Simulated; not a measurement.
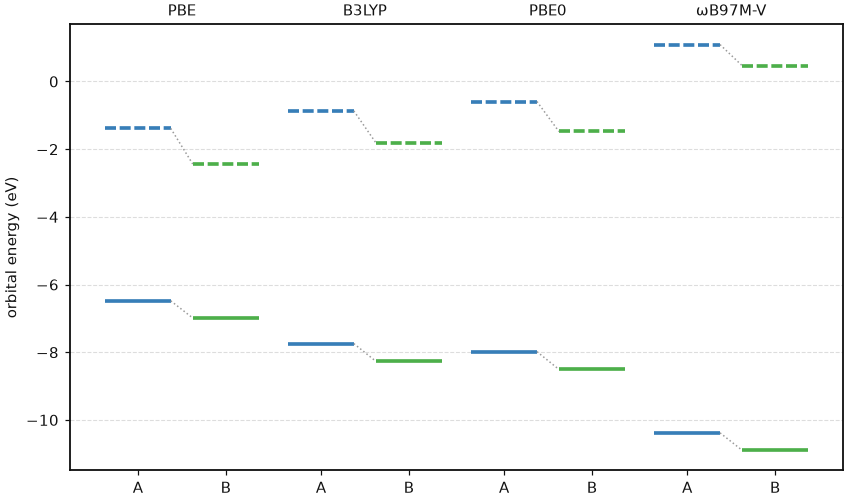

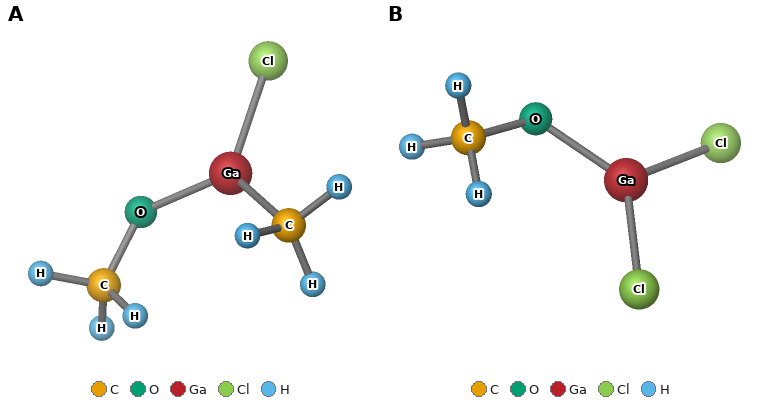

One change: A, C₂H₆ClGaO (SMILES C[O][Ga]([CH3])[Cl]), becomes B, CH₃Cl₂GaO (SMILES C[O][Ga]([Cl])[Cl]). CH₃ on Ga is replaced by Cl. HOMO (solid) and LUMO (dashed) computed in def2-TZVPP at PBE0-D4/def2-TZVP geometries, both minima by their frequencies, gas phase. Empty levels above zero depend strongly on the basis.

> What does the change do to HOMO and LUMO?

PBE: the HOMO falls by 0.51 eV, the LUMO falls by 1.05 eV, and the separation goes from 5.09 to 4.55 eV. B3LYP: the HOMO falls by 0.52 eV, the LUMO falls by 0.94 eV, and the separation goes from 6.87 to 6.46 eV. PBE0: the HOMO falls by 0.53 eV, the LUMO falls by 0.89 eV, and the separation goes from 7.39 to 7.03 eV. ωB97M-V: the HOMO falls by 0.51 eV, the LUMO falls by 0.62 eV, and the separation goes from 11.47 to 11.36 eV.

> Do the functionals agree on the effect?

They agree on the direction for both levels; the HOMO shift lies between −0.53 and −0.51 eV and the LUMO shift between −1.05 and −0.62 eV, while the separations themselves differ by up to 6.8 eV between functionals.

Known limits of this run: one conformer of each flexible molecule.
